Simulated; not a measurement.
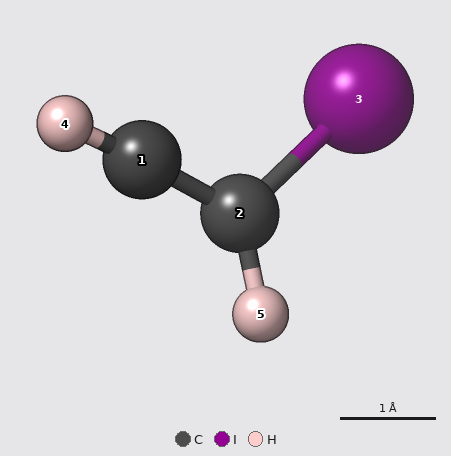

Starting structure of C$_{2}$H$_{2}$I (multiplicity 2) (coarse preliminary run). Style: ball-and-stick. Shown at a tilt.

The start comes from a force field.

All numbers below come from UKS PBE-D4/def2-SVP.

The input:
```yaml
crystal:
  periodic: [false, false, false]
  atoms:
    - {symbol: C, position_ang: [-0.535100, -0.717200, -0.137300]}
    - {symbol: C, position_ang: [0.088100, 0.429200, -0.065600]}
    - {symbol: I, position_ang: [1.825600, 0.444100, 0.911800]}
    - {symbol: H, position_ang: [-1.060000, -1.571800, -0.218700]}
    - {symbol: H, position_ang: [-0.268700, 1.342000, -0.531600]}
basis:
  gaussian: {orbitals: def2-SVP}
magnetization: {spin_polarized: true, initial_magnetization: 1}
hamiltonian: {xc: pbe, dispersion: d4}
relax: {f_tol: 0.03, max_steps: 200}
```

Q: Predict the outcome.

A: The largest moves after the best rigid fit, 0.27 Å, are those of C1 and H4. By element the largest moves are H 0.27 Å, C 0.26 Å, I 0.11 Å. Near-neighbour distances that change, for instance: C2–I3 1.994 → 2.209 Å, C1–H4 1.006 → 1.092 Å, C2–H5 1.085 → 1.100 Å, C1–C2 1.307 → 1.295 Å. Bond angles that change, for instance: C2–C1–H4 176.6° → 148.2°, I3–C2–H5 119.4° → 109.9°, C1–C2–H5 123.9° → 129.4°. Over 8 accepted moves (9 points after the start) the energy falls by 0.596 eV. Largest force component: 3.3 eV/Å at the start, 0.011 eV/Å at the end. The line search rejected the trial step at point 6 of the run, counted from 0.

The structure at the end:

```xyz
5

C    -0.7427   -0.6327   -0.2786
C    -0.0200    0.4334   -0.1429
I     1.8877    0.3707    0.9691
H    -0.8727   -1.6975   -0.0746
H    -0.2024    1.4523   -0.5145
```

After the run, drawn alike:

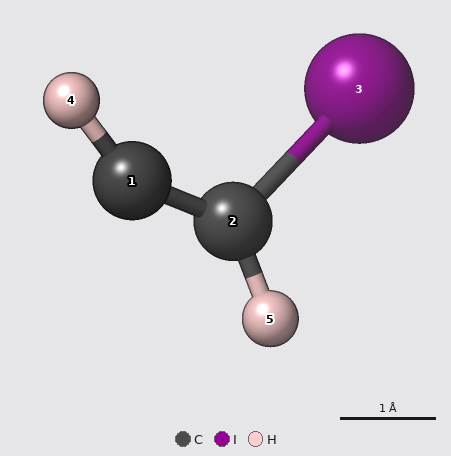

Time and hardware: a run of the calculation behind this (5 atoms in its input) took 8 s of wall time on 2 threads (processor not recorded). The program was a development build.
